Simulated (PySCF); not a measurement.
**C2HN (SMILES C#C[N]): UMP2/ma-def2-SVP (sfX2C)**

What is the vertical electron affinity of C2HN at UMP2/ma-def2-SVP (sfX2C)? 

The calculation is run with PySCF 2.14.0.

3 further runs of the same task are left out: 3 set aside as unsound or not needed.

### 1 Starting point

C2HN has 4 atoms, charge 0, and is taken as a triplet. SMILES: `C#C[N]`. Geometry: relaxed at GFN2-xTB.

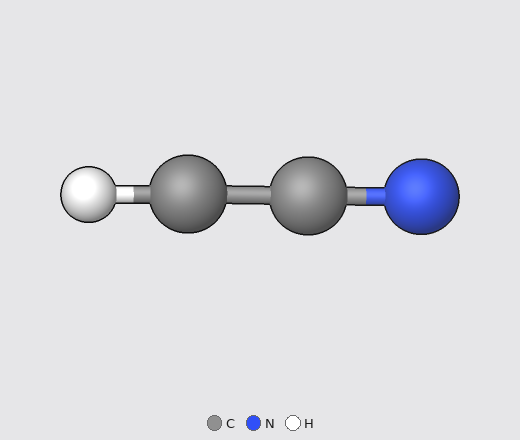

Viewed from a chosen angle; carbon grey, nitrogen blue, hydrogen white.

### 2 Energy and gradient at UMP2/ma-def2-SVP (sfX2C)

Input file job.py:

```python
from pyscf import gto, mp

molecule = gto.Mole()
molecule.atom = '''
C   -0.395460   0.475640  -0.264250
C    0.356060  -0.419630   0.235850
N    1.073050  -1.260060   0.699440
H   -1.033650   1.204050  -0.671050
'''
molecule.spin = 2
molecule.verbose = 3
molecule.symmetry = True
molecule.charge = 0
molecule.basis = 'ma-def2-svp'
molecule.max_memory = 1860
molecule.build()

hf = molecule.UHF()
hf = hf.sfx2c1e()
hf.max_cycle = 100
hf.kernel()

pt = mp.MP2(hf, frozen=3).run()
energy = pt.e_tot
print(f'total energy: {energy:.8f} hartree')
grad = pt.nuc_grad_method().kernel()
```

Started as:

```bash
$ OMP_NUM_THREADS=1 python job.py
```

The log of the run:

```text
WARN: HOMO -0.161696993659164 >= LUMO -0.161723881592734

converged SCF energy = -130.626851009002  <S^2> = 2.3434045  2S+1 = 3.2208102
E(UMP2) = -130.943889162659  E_corr = -0.317038153657397
E(SCS-UMP2) = -130.930000555892  E_corr = -0.303149546890038
total energy: -130.94388916 hartree
--------------- UMP2 gradients ---------------
         x                y                z
0 C     0.0083388925    -0.0111875948     0.0061848209
1 C    -0.0258212997     0.0308009008    -0.0168090586
2 N     0.0042394171    -0.0048699316     0.0024671830
3 H     0.0132429900    -0.0147433744     0.0081570548
----------------------------------------------
```

Wall time 2.5 s (1 thread of Arm Neoverse V2, shared host); peak memory 0.24 GiB.

### 3 The doublet anion at the same level

Input file input.py:

```python
from pyscf import gto, mp

mol = gto.M(
    atom='''
C       -0.395460       0.475640      -0.264250
C        0.356060      -0.419630       0.235850
N        1.073050      -1.260060       0.699440
H       -1.033650       1.204050      -0.671050
''',
    verbose=3,
    max_memory=1860,
    charge=-1,
    symmetry=True,
    basis='ma-def2-svp',
    spin=1,
)

mf = mol.UHF()
mf = mf.sfx2c1e()
mf.max_cycle = 100
mf.kernel()
if not mf.converged:
    mf = mf.newton().run(mf.mo_coeff, mf.mo_occ)

pt = mp.MP2(mf, frozen=3).run()
e_final = pt.e_tot
print(f'total energy: {e_final:.8f} hartree')
grad = pt.nuc_grad_method().kernel()
```

Started as:

```bash
$ OMP_NUM_THREADS=1 python input.py
```

The log of the run:

```text
converged SCF energy = -130.615554678214  <S^2> = 0.87184387  2S+1 = 2.1183426
E(UMP2) = -130.9929992568  E_corr = -0.377444578586129
E(SCS-UMP2) = -130.979141854598  E_corr = -0.363587176384311
total energy: -130.99299926 hartree
--------------- UMP2 gradients ---------------
         x                y                z
0 C     0.0197620398    -0.0272685748     0.0151941207
1 C    -0.0100432718     0.0136808689    -0.0073733814
2 N    -0.0218127778     0.0256569818    -0.0144363308
3 H     0.0120940097    -0.0120692759     0.0066155914
----------------------------------------------
```

It took 2.6 s on 1 thread of Arm Neoverse V2, shared host; peak memory 0.24 GiB.

### 4 Results

Level: UMP2/ma-def2-SVP (sfX2C), 3 core orbitals frozen.

| quantity | value |
| --- | --- |
| triplet C2HN: total energy | -130.94389 Eh |
| triplet C2HN: dipole moment (Hartree–Fock density) | 3.26 D |
| triplet C2HN: HOMO energy (Hartree–Fock orbitals) (highest over α and β) | -12.11 eV |
| triplet C2HN: LUMO energy (Hartree–Fock orbitals) (lowest over α and β) | 1.33 eV |
| triplet C2HN: correlation energy (3 core orbitals frozen) | -317.0 mEh |
| triplet C2HN: ⟨S²⟩ of the reference determinant | 2.343 |
| triplet C2HN: largest force on an atom | 2.240 eV/Å |
| doublet anion: total energy | -130.99300 Eh |
| doublet anion: HOMO energy (Hartree–Fock orbitals) (highest over α and β) | -1.24 eV |
| doublet anion: LUMO energy (Hartree–Fock orbitals) (lowest over α and β) | 5.19 eV |
| doublet anion: correlation energy (3 core orbitals frozen) | -377.4 mEh |
| doublet anion: ⟨S²⟩ of the reference determinant | 0.872 |
| doublet anion: largest force on an atom | 1.900 eV/Å |
| vertical electron affinity (to the doublet anion) | 1.336 eV |

In words: At fixed nuclei the extra electron is bound by 1.34 eV (129 kJ/mol). The largest force (triplet C2HN) is 2.24 eV/Å: the shape isn't a stationary point for this species at this level. ⟨S²⟩ (triplet C2HN) is 2.34 where a pure triplet has 2.00: the reference is spin-contaminated. Mulliken charges (triplet C2HN) of the mean-field density run from -0.29 on C1 to +0.22 on H4. ⟨S²⟩ (doublet anion) is 0.87 where a pure doublet has 0.75: the reference is spin-contaminated.
